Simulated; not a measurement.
**C₂H₁₀AsNSi (SMILES CC([SiH3])N[AsH2]): density, localisation and related maps**

Input

```
crystal:
  periodic: [false, false, false]
  atoms:
    - { symbol: C, position_ang: [-0.701, -1.3793, -0.4254] }
    - { symbol: C, position_ang: [0.2459, -0.2657, 0.0194] }
    - { symbol: Si, position_ang: [1.3676, 0.1867, -1.4055] }
    - { symbol: "N", position_ang: [-0.35, 0.9658, 0.4801] }
    - { symbol: As, position_ang: [-1.1371, 0.681, 2.2177] }
    - { symbol: H, position_ang: [-0.207, -2.2272, -0.7765] }
    - { symbol: H, position_ang: [-1.387, -1.6248, 0.406] }
    - { symbol: H, position_ang: [-1.3378, -0.9415, -1.281] }
    - { symbol: H, position_ang: [0.8907, -0.6609, 0.8735] }
    - { symbol: H, position_ang: [2.3744, 1.1885, -0.9063] }
    - { symbol: H, position_ang: [2.1045, -1.0177, -1.8224] }
    - { symbol: H, position_ang: [0.6358, 0.747, -2.4889] }
    - { symbol: H, position_ang: [-1.2676, 1.2162, -0.1712] }
    - { symbol: H, position_ang: [0.2365, 0.8917, 2.9202] }
    - { symbol: H, position_ang: [-1.4897, 2.1895, 2.3896] }
basis:
  gaussian: { orbitals: def2-SVP }
hamiltonian:
  xc: pbe
  dispersion: d4
relax:
  f_tol: 0.015
  max_steps: 40
output:
  orbitals: {}
```

Run with:

```sh
dft run input.yaml --threads 2 --pin off --max-ram 3072MiB --backend cpu --events-out ev --progress --plain --runs-dir out
```

The fields are those of the run's last geometry, not of the input's.

Computed with RKS PBE-D4/def2-SVP.

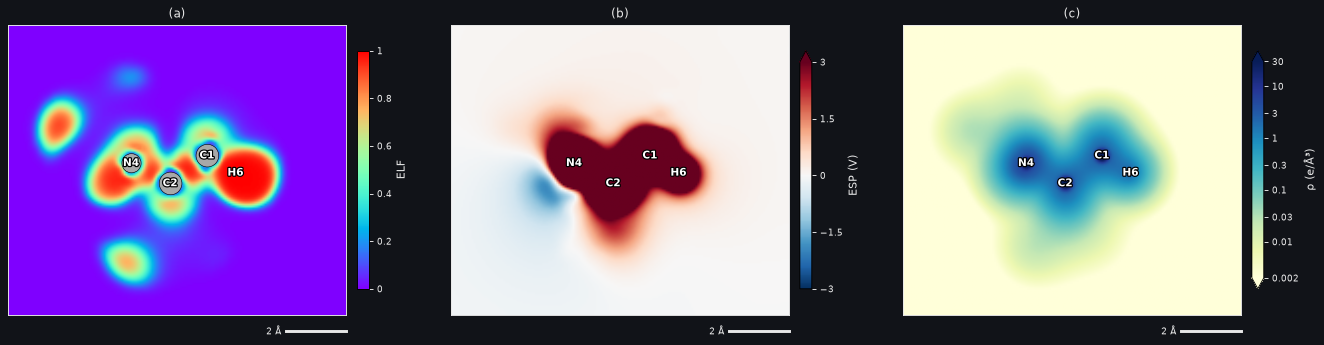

Figure 1. (a) electron localisation function; (b) molecular electrostatic potential; (c) total electron density on the plane of atoms C2, C1 and H6. Grey discs cover the atomic cores in the ELF map.

**Interpret the plot.**

- The plane passes through C, N and H nuclei.
- C–N (1.47 Å): the density is about 1.8 e/Å³ at the midpoint; the ELF peaks at about 0.90 between the atoms: a shared electron pair.
- C–C (1.54 Å): ρ at the midpoint is about 1.6 e/Å³; the ELF peaks at about 0.95 between the atoms, as expected for a covalent bond.
- C–H (1.11 Å): the density is about 1.9 e/Å³ at the midpoint; the ELF climbs to about 1 towards the hydrogen, as it does in any bond to H; a covalent bond by its length.
- The ELF also peaks beside N4, away from the bonds: lone-pair regions.
- In this plane, outside the dense part of the molecule, the potential is most negative (−1.9 V) near N4.

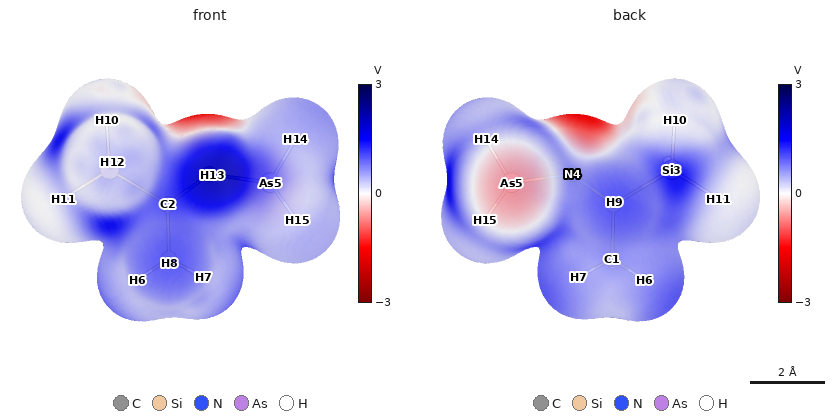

Figure 2. The electrostatic potential painted on the density surface at 0.004 e/bohr³, seen from the front and from behind; red is negative and blue positive.

**Describe the electrostatic potential map.**

The most negative region (about −1.5 V) lies over N4, the most positive (about +2.0 V) over H13. N4 is a likely acceptor of a hydrogen bond.

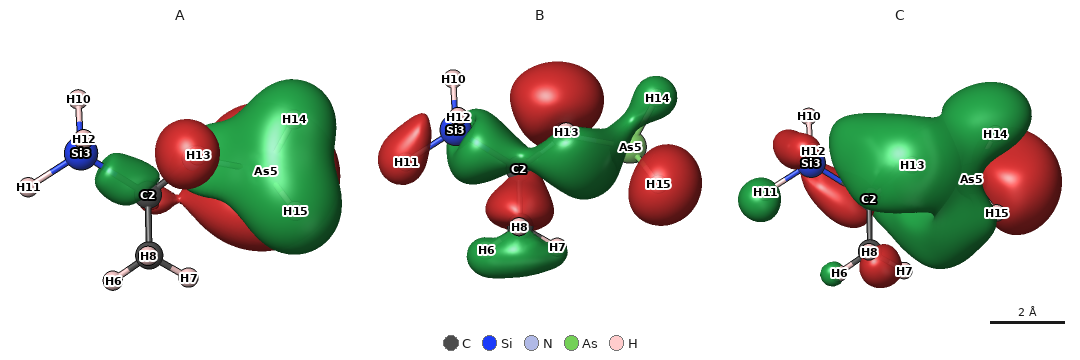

Figure 3. Three frontier orbitals at ±0.06 Å⁻³ᐟ² (green and red are the two phases), in no order.

**Order the three orbitals by energy and name them.**

A is the HOMO−1 (−6.42 eV). It lies mainly on As5 (about 70 %), H15 (about 10 %), N4 (about 10 %) and H14 (about 5 %); largely a lone pair of As5. B is the HOMO (−5.28 eV). By Hirshfeld shares it lies mainly on N4 (about 55 %), C2 (about 10 %), As5 (about 10 %) and C1 (about 5 %). C is the LUMO (−0.79 eV). It lies mainly on As5 (about 50 %), N4 (about 15 %) and H14 (about 10 %).

**What is the HOMO–LUMO gap?**

4.49 eV between the orbital energies.

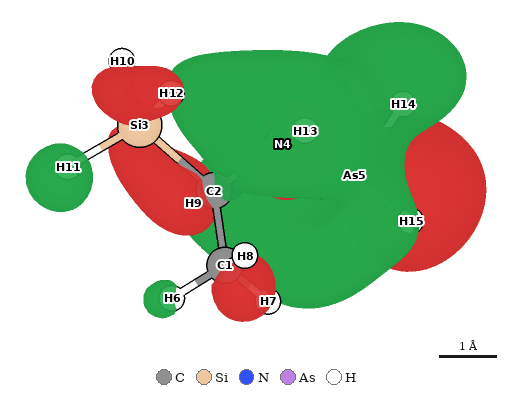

Figure 4. The LUMO at ±0.06 Å⁻³ᐟ² (green and red are the two phases), seen at a tilt.

**Where does this orbital lie, and at what energy?**

By Hirshfeld shares it lies mainly on As5 (about 50 %), N4 (about 15 %) and H14 (about 10 %). Its energy is −0.79 eV.

The PBE-D4/def2-SVP relaxation behind this (15 atoms in its input) needed 1.9 min of wall time on 2 threads of Intel Xeon Platinum 8259CL (Skylake/Cascade Lake), with a peak memory of 0.23 GiB. The host was shared, so the time is rough. The program was a development build.
